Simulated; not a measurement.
**Run report: HfCl$_{4}$F, geometry relaxation**

- system: HfCl$_{4}$F, multiplicity 2
- method: UKS PBE/def2-SVP

The input holds or restrains some coordinates. It belongs to a series of runs on one base structure; here: pulled along the bonds that form and break, towards end A. Figures and captions count atoms from 1; the log counts them from 0 in places.

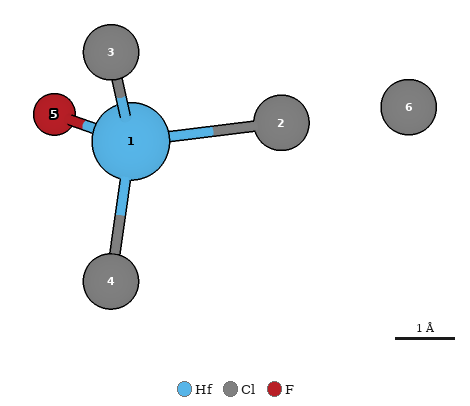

**Figure 1.** The structure as given in the input (ball-and-stick view, seen at a tilt; atoms are numbered from 1 in the order of the input). Sticks mark near contacts.

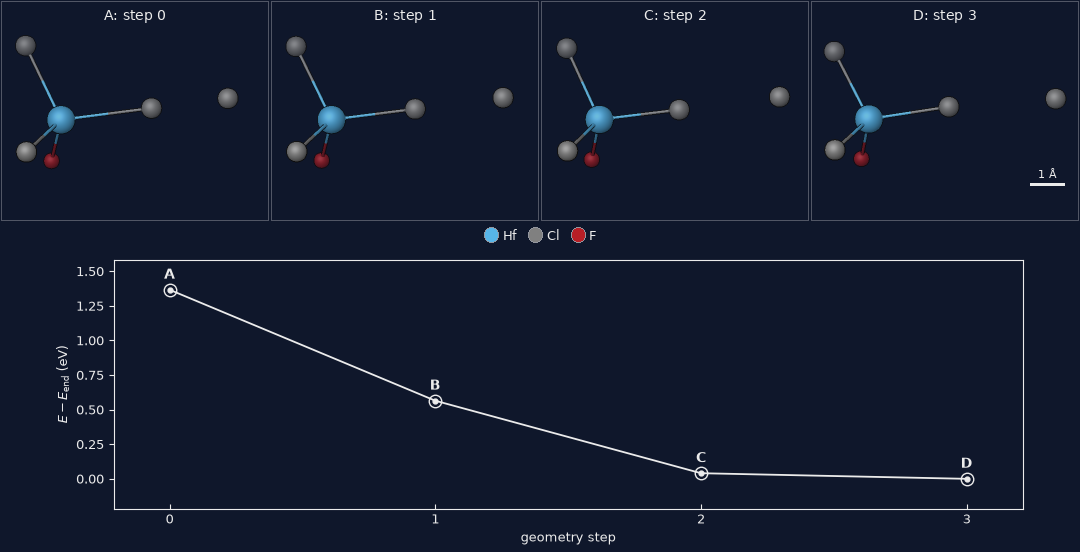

**Figure 2.** Frames of the restrained relaxation (ball-and-stick view, seen at a tilt) above the curves, on which the letters mark them (the first geometry is step 0 here and step 1 in the log).

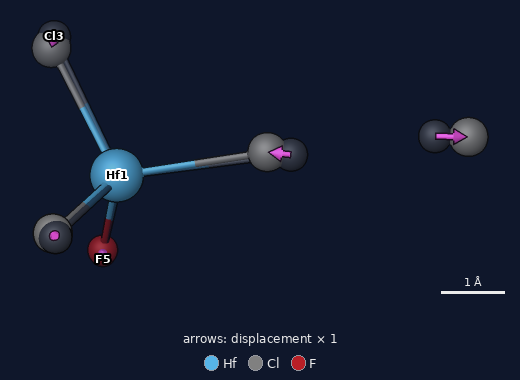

**Figure 3.** Start (faint) and end (solid) with the displacements as pink arrows, at true length (ball-and-stick view, seen at a tilt). The two geometries are laid on each other by the best rigid fit. The atom that moves furthest after the best rigid fit is Cl6 (0.54 Å). Largest moves by element: Cl 0.54 Å, F 0.10 Å, Hf 0.07 Å. Among the contacts that change: Hf1–Cl2 2.770 → 2.471 Å, Hf1–Cl3 2.520 → 2.339 Å, Hf1–F5 1.979 → 1.902 Å. After 3 geometry steps the energy has fallen by 1.367 eV. Largest force component: 3.4 eV/Å at the start, 1.4 eV/Å at the end. (Atoms are counted from 1 in the order of the input.)

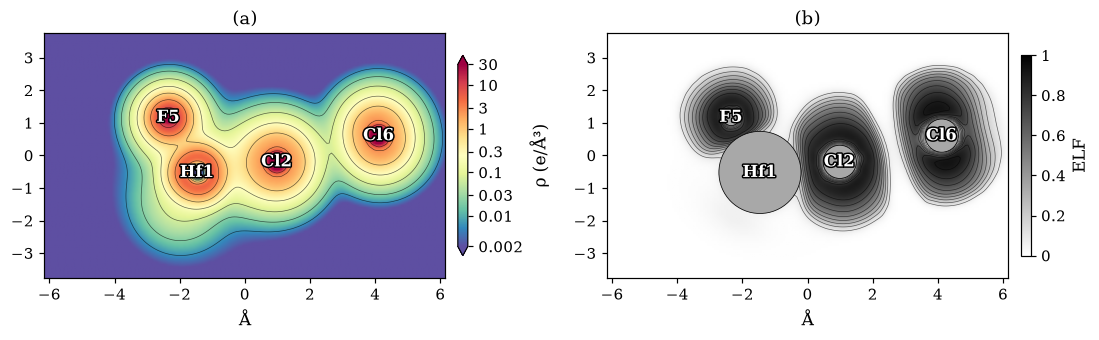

**Figure 4.** (a) electron density; (b) electron localisation function on the plane of atoms Cl2, Hf1 and F5. Grey discs, where drawn, cover atomic cores. Cl2···Cl6 (3.23 Å): ρ is about 0.08 e/Å³ halfway; the ELF is only about 0.05 between them (a non-bonded, intermolecular contact). Hf–F (1.90 Å): ρ at the midpoint is about 0.91 e/Å³; the ELF peaks at about 0.85 in the valence shell of F, 0.5 Å from its nucleus, and drops to about 0.20 between the two atoms. Hf–Cl (2.47 Å): ρ is about 0.45 e/Å³ halfway; the ELF peaks at about 0.85 in the valence shell of Cl, 0.8 Å from its nucleus, and is about 0.35 at the midpoint.

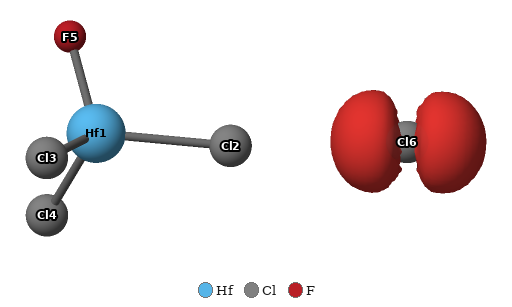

**Figure 5.** Isosurfaces of the spin density (α minus β) at +0.04 (red) and −0.04 e/Å³ (blue), seen from the side. The unpaired spin (1 electron) lies mostly on Cl6 (about 0.9), in electrons by Hirshfeld's partition. Only one sign reaches the isovalue.

These pictures come from the run below.

The input:
```yaml
crystal:
  periodic: [false, false, false]
  atoms:
    - { symbol: Hf, position_ang: [0.0, 0.0, 0.0] }
    - { symbol: Cl, position_ang: [0.0, 0.0, 2.77] }
    - { symbol: Cl, position_ang: [2.3764, 0.0, -0.8392] }
    - { symbol: Cl, position_ang: [-1.1869, 2.0563, -0.8392] }
    - { symbol: F, position_ang: [-0.9326, -1.6157, -0.6593] }
    - { symbol: Cl, position_ang: [0.0, 0.0, 5.11] }
magnetization:
  spin_polarized: true
  initial_magnetization: 1
basis:
  gaussian: { orbitals: def2-SVP }
hamiltonian:
  xc: pbe
relax:
  f_tol: 0.15
  max_steps: 25
  restrain:
    - { distance: [1, 5], at: 3.24, k: 30.0 }
    - { distance: [0, 1], at: 2.52, k: 30.0 }
output:
  orbitals: {}
```

Launched with:
```bash
dft run input.yaml --threads 4 --pin off --max-ram 5120MiB --backend cpu --events-out ev --progress --plain --runs-dir out
```

What the program printed:
```
The last accepted step is kept in [file] (removed where the run ends without a failure and the disk answers)
Engine: dft, aarch64-unknown-linux-gnu
Functional definition: PBE
  parameter kappa = 0.804
  parameter beta = 0.06672455060314922
  exchange = pbe_x(kappa = kappa, mu = beta*pi^2/3)
  correlation = pbe_c(beta = beta)
1242 factors; their error is unknown
mean field evaluation 1: about -54075.1352 eV, gradient 3.1e1 eV
mean field evaluation 2: about -53734.0339 eV, gradient 2.4e2 eV
mean field evaluation 4: about -54029.4812 eV, gradient 9.6e1 eV
mean field evaluation 8: about -54079.7048 eV, gradient 2.1e-1 eV
mean field evaluation 16: about -54079.5286 eV, gradient 1.4e0 eV
mean field -54079.70492163 eV, -1987.3924993292 hartree, gradient 1.5e-5 eV, S^2 0.752610; 4 other end points of the search recorded, 0 dependent functions left out
the calculation of the forces begins
reference -54079.70499405 eV, -1987.3925019906 hartree; 45, 44 occupied and 73, 74 virtual orbitals, 1242 factors
relax step   1: F+E_penalty+E_count = -54079.70492163 eV  Δ(F+E_penalty+E_count) = +0.000e0 eV  max|allowed force component| = 3.413e0 eV/Å  E_restraint = 13.08750000 eV  max|allowed force component, restraints' pulls added| = 3.791e1 eV/Å  Δτ_max = 0.0000 Å  (111 SCF iters, accepted)
  distance Cl 1 - Cl 5 = 2.3400 Å
  distance Hf 0 - Cl 1 = 2.7700 Å
these checks for a lower state are left out or cut short: starts, cluster_reference, orbital_swaps, neighbouring_geometries, increment
1242 factors; their error is unknown
mean field evaluation 32: about -54080.5065 eV, gradient 2.8e-1 eV
mean field -54080.50696261 eV, -1987.4219737916 hartree, gradient 1.2e-5 eV, S^2 0.751433; 0 other end points of the search recorded, 0 dependent functions left out
the calculation of the forces begins
reference -54080.50703505 eV, -1987.4219764538 hartree; 45, 44 occupied and 73, 74 virtual orbitals, 1242 factors
relax step   2: F+E_penalty+E_count = -54080.50696261 eV  Δ(F+E_penalty+E_count) = -8.020e-1 eV  max|allowed force component| = 2.209e0 eV/Å  E_restraint = 4.52686404 eV  max|allowed force component, restraints' pulls added| = 1.992e1 eV/Å  Δτ_max = 0.1949 Å  (46 SCF iters, accepted)
  distance Cl 1 - Cl 5 = 2.6923 Å
  distance Hf 0 - Cl 1 = 2.5627 Å
these checks for a lower state are left out or cut short: starts, cluster_reference, orbital_swaps, neighbouring_geometries, increment
1242 factors; their error is unknown
mean field -54081.03106185 eV, -1987.4412340834 hartree, gradient 9.5e-6 eV, S^2 0.751416; 0 other end points of the search recorded, 0 dependent functions left out
the calculation of the forces begins
reference -54081.03113445 eV, -1987.4412367514 hartree; 45, 44 occupied and 73, 74 virtual orbitals, 1242 factors
relax step   3: F+E_penalty+E_count = -54081.03106185 eV  Δ(F+E_penalty+E_count) = -5.241e-1 eV  max|allowed force component| = 1.114e0 eV/Å  E_restraint = 0.51733151 eV  max|allowed force component, restraints' pulls added| = 4.964e0 eV/Å  Δτ_max = 0.1978 Å  (62 SCF iters, accepted)
  distance Cl 1 - Cl 5 = 3.0710 Å
  distance Hf 0 - Cl 1 = 2.4429 Å
these checks for a lower state are left out or cut short: starts, cluster_reference, orbital_swaps, neighbouring_geometries, increment
1242 factors; their error is unknown
mean field evaluation 64: about -54081.0717 eV, gradient 1.3e-5 eV
mean field -54081.07168743 eV, -1987.4427270462 hartree, gradient 8.9e-6 eV, S^2 0.751441; 0 other end points of the search recorded, 0 dependent functions left out
the calculation of the forces begins
reference -54081.07176041 eV, -1987.4427297280 hartree; 45, 44 occupied and 73, 74 virtual orbitals, 1242 factors
relax step   4: F+E_penalty+E_count = -54081.07168743 eV  Δ(F+E_penalty+E_count) = -4.063e-2 eV  max|allowed force component| = 1.355e0 eV/Å  E_restraint = 0.03727740 eV  max|allowed force component, restraints' pulls added| = 1.235e-1 eV/Å  Δτ_max = 0.2000 Å  (59 SCF iters, accepted)
  distance Cl 1 - Cl 5 = 3.2321 Å
  distance Hf 0 - Cl 1 = 2.4708 Å
1242 factors; their error is unknown
mean field evaluation 96: about -54081.0717 eV, gradient 1.7e-6 eV
mean field evaluation 128: about -54080.9691 eV, gradient 6.6e-4 eV
mean field -54081.07168743 eV, -1987.4427270462 hartree, gradient 8.9e-6 eV, S^2 0.751441; 8 other end points of the search recorded, 0 dependent functions left out
the calculation of the forces begins
reference -54081.07176041 eV, -1987.4427297280 hartree; 45, 44 occupied and 73, 74 virtual orbitals, 1242 factors
Total energy: -54081.07176041 eV, -1987.4427297280 hartree
Atom 0 at     0.021282     0.035576    -0.058751 Å, force     0.002083     0.002804     1.355091 eV/Å
Atom 1 at     0.072773     0.123165     2.409941 Å, force    -0.032554    -0.055617    -1.249488 eV/Å
Atom 2 at     2.202907     0.001960    -0.902223 Å, force    -0.061995    -0.012511    -0.001665 eV/Å
Atom 3 at    -1.099018     1.908349    -0.901173 Å, force     0.020130    -0.059847    -0.001673 eV/Å
Atom 4 at    -0.885059    -1.533815    -0.637593 Å, force     0.071338     0.123478     0.027076 eV/Å
Atom 5 at    -0.055985    -0.094634     5.632100 Å, force     0.000999     0.001693    -0.129341 eV/Å
Dipole moment:     0.011029     0.019062    -0.320115 e Å
```

Trajectory as extended XYZ (Å, eV, eV/Å), 4 frames, from step=1 to step=4:
```
6
Properties=species:S:1:pos:R:3:forces:R:3 step=1 energy=-54079.70492
Hf    0.0000    0.0000    0.0000    0.0580   0.0761  -0.0925
Cl    0.0000    0.0000    2.7700   -0.0126  -0.0212  -3.4134
Cl    2.3764    0.0000   -0.8392   -2.1850  -0.0201   0.7863
Cl   -1.1869    2.0563   -0.8392    1.0683  -1.8917   0.7827
F    -0.9326   -1.6157   -0.6593    1.0698   1.8542   0.7880
Cl    0.0000    0.0000    5.1100    0.0015   0.0026   1.1489
6
Properties=species:S:1:pos:R:3:forces:R:3 step=2 energy=-54080.50696
Hf    0.0017    0.0027    0.0124    0.1226   0.1903   0.0409
Cl   -0.0001   -0.0002    2.5751   -0.0102  -0.0173  -2.2088
Cl    2.3527   -0.0002   -0.8306   -1.9631  -0.0167   0.6923
Cl   -1.1753    2.0358   -0.8306    0.9608  -1.6982   0.6888
F    -0.9221   -1.5974   -0.6513    0.8897   1.5416   0.6405
Cl    0.0000    0.0000    5.2674    0.0002   0.0003   0.1463
6
Properties=species:S:1:pos:R:3:forces:R:3 step=3 energy=-54081.03106
Hf    0.0118    0.0197   -0.0487    0.1183   0.1896   0.4945
Cl   -0.0002   -0.0004    2.3942    0.0022   0.0037  -1.1143
Cl    2.2955   -0.0005   -0.8131   -0.9967  -0.0010   0.2760
Cl   -1.1471    1.9864   -0.8132    0.4929  -0.8557   0.2732
F    -0.9032   -1.5648   -0.6421    0.3825   0.6622   0.1754
Cl    0.0001    0.0001    5.4652    0.0008   0.0013  -0.1048
6
Properties=species:S:1:pos:R:3:forces:R:3 step=4 energy=-54081.07169
Hf    0.0213    0.0356   -0.0588    0.0021   0.0028   1.3551
Cl    0.0728    0.1232    2.4099   -0.0326  -0.0556  -1.2495
Cl    2.2029    0.0020   -0.9022   -0.0620  -0.0125  -0.0017
Cl   -1.0990    1.9083   -0.9012    0.0201  -0.0598  -0.0017
F    -0.8851   -1.5338   -0.6376    0.0713   0.1235   0.0271
Cl   -0.0560   -0.0946    5.6321    0.0010   0.0017  -0.1293
```

Summary:

| quantity | value |
| --- | --- |
| outcome | converged under the restraints of the input |
| total energy | −54081.0718 eV |
| mean-field energy | −54081.0718 eV |
| ⟨S²⟩ | 0.751 |
| largest force (length of the vector) at the end, held atoms and coordinates included | 1.355 eV/Å |
| hardware | 4 threads of Arm Neoverse V1, 24 GiB of memory available, shared host |
| wall time | 35 s (CPU time 2.2 min) |
| peak memory | 0.33 GiB |
